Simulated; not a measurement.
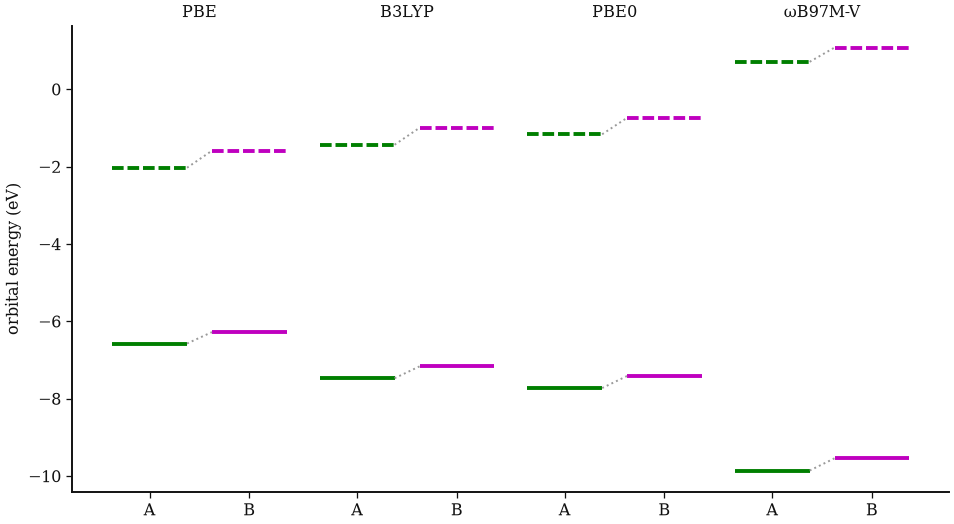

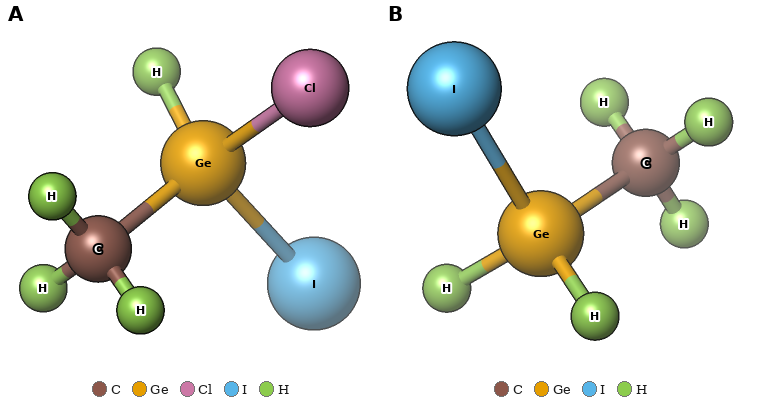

One change: A, CH₄ClGeI (SMILES [CH3][Ge@@H]([Cl])[I]), becomes B, CH₅GeI (SMILES [CH3][GeH2][I]). Cl on Ge is replaced by H. HOMO (solid) and LUMO (dashed) computed in def2-TZVPP at PBE0-D4/def2-TZVP geometries, both minima by their frequencies, gas phase. Empty levels above zero depend strongly on the basis.

What does the change do to HOMO and LUMO?

PBE: the HOMO rises by 0.29 eV, the LUMO rises by 0.44 eV, and the separation goes from 4.55 to 4.69 eV. B3LYP: the HOMO rises by 0.31 eV, the LUMO rises by 0.44 eV, and the separation goes from 6.04 to 6.17 eV. PBE0: the HOMO rises by 0.31 eV, the LUMO rises by 0.42 eV, and the separation goes from 6.56 to 6.68 eV. ωB97M-V: the HOMO rises by 0.32 eV, the LUMO rises by 0.37 eV, and the separation goes from 10.57 to 10.62 eV.

Do the functionals agree on the effect?

They agree on the direction for both levels; the HOMO shift lies between 0.29 and 0.32 eV and the LUMO shift between 0.37 and 0.44 eV, while the separations themselves differ by up to 6.0 eV between functionals.

Known limits of this run: core potentials past krypton; spin-orbit coupling is left out, and with I it can shift these values.
